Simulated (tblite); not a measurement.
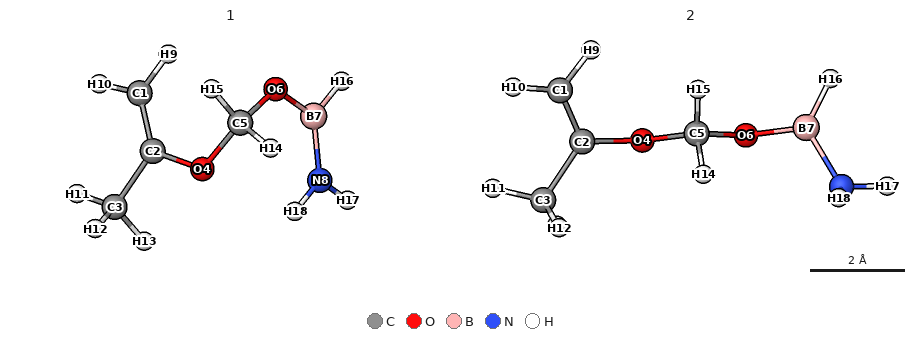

Two geometries of C4H10BNO2, drawn at one scale. One is the start of a relaxation, the other its converged end. Style: ball-and-stick. Shown face on.

Computed with GFN2-xTB geometry optimisation, gas phase in tblite. 

> Which one is relaxed?

Structure 1 is the relaxed one. H18 moves most after the best rigid fit: 2.19 Å. Largest moves by element: H 2.19 Å, O 1.74 Å, N 1.53 Å, C 1.40 Å, B 0.76 Å. Some distances before and after: B7–N8 1.532 → 1.393 Å, O6–B7 1.465 → 1.366 Å, C3–H12 1.119 → 1.089 Å, C3–H11 1.112 → 1.085 Å. Bond angles that change, for instance: C5–O6–B7 110.8° → 123.5°, C3–C2–O4 121.5° → 110.1°, B7–N8–H17 112.5° → 123.6°. Among other motions, groups turn about C5–O6 by about 130°, O4–C5 by about 110°, O6–B7 by about 85°. Over 186 geometry steps the energy falls by 236.2 kJ/mol.

The GFN2-xTB geometry optimisation behind this (18 atoms in its input) needed 3.4 s of wall time on one thread of Intel Xeon at 2.5 GHz, with a peak memory of 0.18 GiB. The host was shared with other jobs.
